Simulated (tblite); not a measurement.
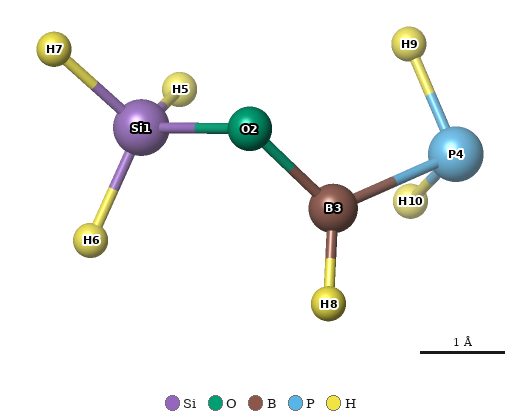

Figure 1. The starting structure (ball-and-stick view, seen at a tilt; atoms are numbered from 1 in the order of the input). Bond lengths as drawn: B–H 1.18 Å, B–O 1.48 Å, B–P 1.93 Å, H–P 1.44 to 1.45 Å, H–Si 1.46 to 1.48 Å and O–Si 1.71 Å.

# Geometry relaxation of BSiPH6O

- system: BSiPH6O
- method: GFN2-xTB geometry optimisation, gas phase (tblite 0.8.0)

It belongs to a series of runs on one base structure; here: H on B replaced by OSiH3.

Input
```
{"job": {"kind": "relax", "xc": "GFN2-xTB", "basis": "xTB"}, "charge": 0, "multiplicity": 1}
Si    -1.307500     0.707400    -0.301300
O     -0.249100     0.733500     1.036000
B      0.469100    -0.556500     1.012200
P      2.192900    -0.683500     0.158500
H     -0.556800     0.580000    -1.547100
H     -2.274500    -0.405200    -0.178600
H     -2.068100     1.975800    -0.337700
H      0.024900    -1.479100     1.592400
H      2.095900     0.590100    -0.503200
H      1.682000    -1.457800    -0.953900
```

The first line tells a small driver script what to run in tblite; the rest is the geometry in Å.

Machine: 1 CPU thread, shared host.

Launch command:
```bash
OMP_NUM_THREADS=1 python <driver script> task.json out
```

Output
```
step      E/eV     max force
  0    -344.48363    3.634
  1    -344.76553    2.366
  2    -344.90211    2.061
  3    -344.95436    0.737
  4    -344.99399    0.522
  5    -345.03191    0.684
  6    -345.06132    0.692
  7    -345.10315    0.491
  8    -345.12555    0.403
  9    -345.14364    0.370
 10    -345.16168    0.410
 11    -345.18348    0.460
 12    -345.21319    0.520
 13    -345.24953    0.645
 14    -345.28079    0.560
 15    -345.30155    0.439
 16    -345.32104    0.439
 17    -345.33963    0.301
 18    -345.35034    0.265
 19    -345.35811    0.352
 20    -345.36913    0.333
 21    -345.37890    0.592
 22    -345.39280    0.430
 23    -345.40718    0.307
 24    -345.41276    0.397
 25    -345.42192    0.362
 26    -345.42715    0.208
 27    -345.42962    0.107
 28    -345.43078    0.105
 29    -345.43265    0.130
 30    -345.43543    0.173
 31    -345.43823    0.167
 32    -345.43997    0.123
 33    -345.44105    0.117
 34    -345.44215    0.110
 35    -345.44393    0.137
 36    -345.44665    0.180
 37    -345.44954    0.168
 38    -345.45196    0.124
 39    -345.45385    0.115
 40    -345.45630    0.145
 41    -345.45978    0.242
 42    -345.46521    0.357
 43    -345.47129    0.294
 44    -345.48116    0.330
 45    -345.47577    0.456
 46    -345.48837    0.227
 47    -345.49150    0.176
 48    -345.50047    0.181
 49    -345.50284    0.178
 50    -345.50774    0.169
 51    -345.50972    0.144
 52    -345.51156    0.174
 53    -345.51358    0.152
 54    -345.51606    0.209
 55    -345.51854    0.134
 56    -345.52008    0.149
 57    -345.52148    0.076
 58    -345.52194    0.048
 59    -345.52228    0.051
 60    -345.52254    0.056
 61    -345.52312    0.076
 62    -345.52389    0.079
 63    -345.52484    0.097
 64    -345.52563    0.105
 65    -345.52620    0.067
 66    -345.52680    0.062
 67    -345.52749    0.051
 68    -345.52798    0.074
 69    -345.52885    0.104
 70    -345.52969    0.100
 71    -345.53043    0.061
 72    -345.53077    0.044
 73    -345.53095    0.098
 74    -345.53114    0.064
 75    -345.53159    0.030
 76    -345.53215    0.057
 77    -345.53277    0.072
 78    -345.53317    0.054
 79    -345.53343    0.044
 80    -345.53367    0.050
 81    -345.53402    0.058
 82    -345.53440    0.050
 83    -345.53462    0.028
 84    -345.53471    0.020
 85    -345.53475    0.017
 86    -345.53480    0.016
 87    -345.53487    0.016
 88    -345.53492    0.015
 89    -345.53495    0.013
 90    -345.53498    0.013
 91    -345.53502    0.016
 92    -345.53509    0.019
 93    -345.53518    0.020
 94    -345.53524    0.016
 95    -345.53528    0.012
 96    -345.53529    0.011
 97    -345.53531    0.012
 98    -345.53536    0.014
 99    -345.53546    0.021
100    -345.53566    0.031
101    -345.53596    0.033
102    -345.53627    0.031
103    -345.53649    0.039
104    -345.53660    0.043
105    -345.53669    0.046
106    -345.53697    0.065
107    -345.53753    0.107
108    -345.53861    0.148
109    -345.53956    0.108
110    -345.53952    0.143
111    -345.54059    0.050
112    -345.54086    0.021
113    -345.54112    0.043
114    -345.54131    0.031
115    -345.54150    0.021
116    -345.54156    0.020
117    -345.54159    0.009
```

Trajectory as extended XYZ (Å, eV, eV/Å), 11 of the 118 frames kept, from step=0 to step=117
```
10
Properties=species:S:1:pos:R:3:forces:R:3 step=0 energy=-344.48363
Si   -1.3075    0.7074   -0.3013    0.0460   0.5650   1.0860
O    -0.2491    0.7335    1.0360    0.2290  -3.0810  -1.9130
B     0.4691   -0.5565    1.0122   -0.6970   2.3780   0.4590
P     2.1929   -0.6835    0.1585   -0.7540   0.4420  -0.7520
H    -0.5568    0.5800   -1.5471    0.1120  -0.0750  -0.0510
H    -2.2745   -0.4052   -0.1786    0.2580   0.1180   0.0060
H    -2.0681    1.9758   -0.3377    0.4440  -0.2670   0.3380
H     0.0249   -1.4791    1.5924   -0.0490   0.2110  -0.1060
H     2.0959    0.5901   -0.5032    0.0950  -0.8440   0.2330
H     1.6820   -1.4578   -0.9539    0.3160   0.5530   0.7010
10
Properties=species:S:1:pos:R:3:forces:R:3 step=12 energy=-345.21319
Si   -1.4171    0.7209   -0.4029    0.0140  -0.1070  -0.2050
O    -0.3064    0.4713    0.7500    0.0980  -0.5070   0.0610
B     0.4906   -0.5449    1.0392    0.2880   0.2390   0.1130
P     2.2616   -0.6137    0.2072   -0.3220  -0.0580   0.3490
H    -0.6449    0.6078   -1.6761   -0.4040   0.0930   0.2280
H    -2.3839   -0.3987   -0.2650    0.1050   0.3610  -0.1690
H    -1.9087    2.0593   -0.0797    0.0380  -0.1450  -0.0450
H     0.1250   -1.4406    1.7282    0.1060   0.2060  -0.1150
H     2.1072    0.5339   -0.5449   -0.0250   0.1020  -0.0420
H     1.6855   -1.3907   -0.7785    0.1020  -0.1840  -0.1740
10
Properties=species:S:1:pos:R:3:forces:R:3 step=23 energy=-345.40718
Si   -1.4862    0.7209   -0.4761   -0.0460   0.1210   0.0550
O    -0.4241    0.0895    0.5701    0.1150  -0.0830  -0.1160
B     0.5724   -0.5993    1.0684   -0.2930   0.0900  -0.0020
P     2.3523   -0.5671    0.2899   -0.1930   0.0370   0.0110
H    -0.9538    0.7902   -1.8419    0.1150   0.0050   0.0740
H    -2.6326   -0.1874   -0.4777   -0.0020  -0.0150   0.0620
H    -1.7626    2.0463    0.0794    0.0390  -0.0920  -0.0200
H     0.3503   -1.3178    1.9766    0.0900  -0.0120   0.0540
H     2.0975    0.5018   -0.5534    0.0190   0.0300  -0.0640
H     1.8957   -1.4724   -0.6579    0.1560  -0.0820  -0.0540
10
Properties=species:S:1:pos:R:3:forces:R:3 step=35 energy=-345.44393
Si   -1.5177    0.7291   -0.4859    0.0430  -0.0120   0.0390
O    -0.4972   -0.0194    0.5242    0.0290  -0.0190  -0.0370
B     0.5303   -0.6325    1.0446   -0.0620   0.1210  -0.0150
P     2.3207   -0.5268    0.2951    0.0070   0.0760  -0.0380
H    -0.9276    0.8425   -1.8248   -0.0100  -0.0130   0.0350
H    -2.7035   -0.1281   -0.4886    0.0310   0.0220  -0.0280
H    -1.7208    2.0347    0.1334    0.0000   0.0040   0.0000
H     0.3827   -1.2454    2.0383   -0.0060  -0.1060   0.0320
H     2.0536    0.4794   -0.6239   -0.0430  -0.0890  -0.0240
H     2.0883   -1.5287   -0.6349    0.0110   0.0150   0.0350
10
Properties=species:S:1:pos:R:3:forces:R:3 step=47 energy=-345.49150
Si   -1.5013    0.7487   -0.4665   -0.0130   0.0180   0.0220
O    -0.5604   -0.1132    0.5308   -0.0940   0.0300   0.0340
B     0.5174   -0.6545    1.0350   -0.1000   0.0500  -0.1360
P     2.2549   -0.3164    0.2507   -0.0050   0.0060   0.0680
H    -0.8476    0.9029   -1.7719   -0.0500  -0.0100   0.0220
H    -2.7442   -0.0212   -0.5546    0.1020  -0.0050  -0.0140
H    -1.6628    2.0293    0.2152    0.0070   0.0160  -0.0070
H     0.4009   -1.3293    1.9974    0.1520  -0.0090  -0.0670
H     1.8011    0.3147   -0.9015   -0.0050  -0.1090   0.0580
H     2.3510   -1.5562   -0.3571    0.0070   0.0130   0.0220
10
Properties=species:S:1:pos:R:3:forces:R:3 step=58 energy=-345.52194
Si   -1.5073    0.7876   -0.4323    0.0100  -0.0300  -0.0040
O    -0.6524   -0.1405    0.5888    0.0210  -0.0020  -0.0090
B     0.4784   -0.6691    0.9884    0.0070   0.0140  -0.0010
P     2.1636   -0.1982    0.1935   -0.0170  -0.0050   0.0200
H    -0.8028    0.9461   -1.7076   -0.0010   0.0200  -0.0360
H    -2.7350    0.0169   -0.6113   -0.0060   0.0240   0.0300
H    -1.6389    2.0696    0.2511   -0.0410  -0.0060   0.0240
H     0.4737   -1.4074    1.9092   -0.0030   0.0150  -0.0290
H     1.6824    0.0849   -1.0721    0.0310  -0.0300  -0.0070
H     2.5472   -1.4853   -0.1302   -0.0010  -0.0010   0.0120
10
Properties=species:S:1:pos:R:3:forces:R:3 step=70 energy=-345.52969
Si   -1.5325    0.8040   -0.4296    0.0140   0.0260   0.0010
O    -0.6640   -0.1773    0.5276    0.0040   0.0200   0.0040
B     0.4778   -0.6703    0.9407   -0.0120   0.0440   0.0160
P     2.1555   -0.1556    0.1634    0.0190  -0.0980  -0.0010
H    -0.8477    1.0190   -1.7084   -0.0120   0.0260   0.0050
H    -2.7789    0.0707   -0.6080   -0.0370  -0.0570  -0.0030
H    -1.6750    2.0430    0.3298    0.0150  -0.0030  -0.0050
H     0.4857   -1.3924    1.8730   -0.0080  -0.0100  -0.0120
H     1.7292   -0.0987   -1.1496    0.0020   0.0160  -0.0200
H     2.6589   -1.4378    0.0385    0.0160   0.0370   0.0170
10
Properties=species:S:1:pos:R:3:forces:R:3 step=82 energy=-345.53440
Si   -1.5690    0.8174   -0.4336    0.0120   0.0230   0.0290
O    -0.6287   -0.1276    0.4863    0.0030  -0.0120  -0.0050
B     0.4913   -0.6514    0.9157   -0.0360  -0.0070   0.0340
P     2.1958   -0.1884    0.1713    0.0130   0.0270  -0.0010
H    -0.9379    1.0983   -1.7255    0.0080  -0.0120  -0.0200
H    -2.7875    0.0270   -0.5837    0.0040  -0.0130  -0.0110
H    -1.7286    2.0372    0.3512   -0.0220   0.0140   0.0110
H     0.4611   -1.3750    1.8485    0.0060   0.0120  -0.0150
H     1.8141   -0.1618   -1.1555   -0.0010   0.0060  -0.0230
H     2.6982   -1.4711    0.1029    0.0130  -0.0370   0.0010
10
Properties=species:S:1:pos:R:3:forces:R:3 step=94 energy=-345.53524
Si   -1.5728    0.8240   -0.4301    0.0010   0.0030   0.0070
O    -0.6168   -0.1016    0.4922    0.0030  -0.0100   0.0060
B     0.4961   -0.6421    0.9183   -0.0030   0.0040   0.0010
P     2.2100   -0.2048    0.1728    0.0000  -0.0090  -0.0110
H    -0.9412    1.1011   -1.7230    0.0070   0.0120  -0.0080
H    -2.7759    0.0109   -0.5895    0.0030  -0.0130  -0.0020
H    -1.7689    2.0408    0.3519    0.0020  -0.0020   0.0010
H     0.4601   -1.3683    1.8480   -0.0010   0.0060   0.0010
H     1.8304   -0.1566   -1.1554   -0.0010  -0.0020   0.0030
H     2.6880   -1.4988    0.0923   -0.0100   0.0080   0.0020
10
Properties=species:S:1:pos:R:3:forces:R:3 step=105 energy=-345.53669
Si   -1.5733    0.8254   -0.4259   -0.0010   0.0080  -0.0060
O    -0.6159   -0.0889    0.5062    0.0130   0.0120  -0.0030
B     0.5053   -0.6147    0.9268    0.0110   0.0000   0.0030
P     2.2141   -0.2299    0.1406   -0.0050  -0.0280  -0.0170
H    -0.9104    1.1770   -1.6843    0.0060   0.0030  -0.0180
H    -2.7317   -0.0353   -0.6501    0.0010  -0.0060  -0.0070
H    -1.8426    2.0102    0.3824   -0.0050  -0.0010   0.0150
H     0.4881   -1.3029    1.8853   -0.0050  -0.0050   0.0070
H     1.8315   -0.1934   -1.1885   -0.0240  -0.0130   0.0370
H     2.6437   -1.5428    0.0849    0.0100   0.0290  -0.0110
10
Properties=species:S:1:pos:R:3:forces:R:3 step=117 energy=-345.54159
Si   -1.5563    0.8494   -0.4123    0.0040   0.0010  -0.0080
O    -0.5903   -0.0226    0.5520   -0.0010   0.0000   0.0010
B     0.5364   -0.5503    0.9557    0.0020   0.0000   0.0010
P     2.1924   -0.2883    0.0200   -0.0020   0.0020   0.0010
H    -0.8250    1.4097   -1.5531   -0.0040  -0.0010   0.0070
H    -2.5545   -0.1253   -0.8458   -0.0010   0.0000   0.0010
H    -2.0649    1.8956    0.4695    0.0000   0.0010  -0.0010
H     0.5550   -1.1522    1.9703    0.0000   0.0010  -0.0010
H     1.6982   -0.4110   -1.2647    0.0000   0.0000  -0.0010
H     2.6178   -1.6005    0.0858    0.0020  -0.0030  -0.0010
```

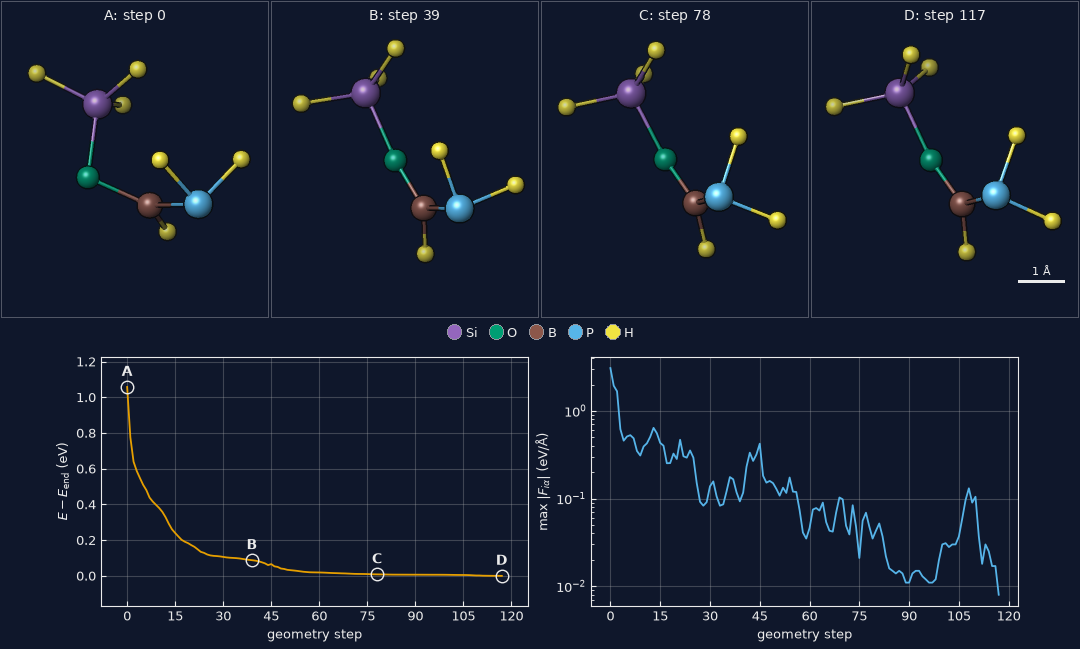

Figure 2. Frames of the relaxation (ball-and-stick view, seen at a tilt) above the curves, on which the letters mark them (steps are counted from 0).

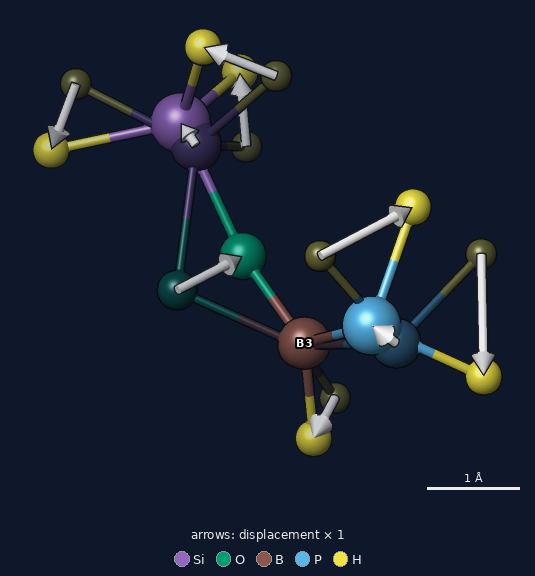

Figure 3. Start (faint) and end (solid) with the displacements as white arrows, at true length (ball-and-stick view, seen at a tilt). The two geometries are laid on each other by the best rigid fit. Over 117 geometry steps the energy falls by 1.058 eV. The largest force component goes from 3.1 to 0.008 eV/Å. The largest move after the best rigid fit is that of H10, 1.41 Å. Largest moves by element: H 1.41 Å, O 0.97 Å, P 0.38 Å, Si 0.31 Å, B 0.07 Å. Among the contacts that change: O2–B3 1.477 → 1.308 Å, Si1–O2 1.706 → 1.620 Å, P4–H10 1.448 → 1.381 Å, P4–H9 1.439 → 1.382 Å. Among the angles that change: Si1–O2–B3 106.0° → 156.2°, O2–Si1–H6 110.6° → 103.0°, H6–Si1–H7 108.1° → 114.8°. (Atoms are counted from 1 in the order of the input.)

Summary

```json
{"quantity": "outcome", "value": "converged"}
{"quantity": "total energy", "value": "−345.5416 eV"}
{"quantity": "peak memory", "value": "0.18 GiB"}
```

The GFN2-xTB geometry optimisation behind this (10 atoms in its input) took 0.48 s of wall time on one thread of Arm Neoverse V1. The machine was shared, so the time is rough.
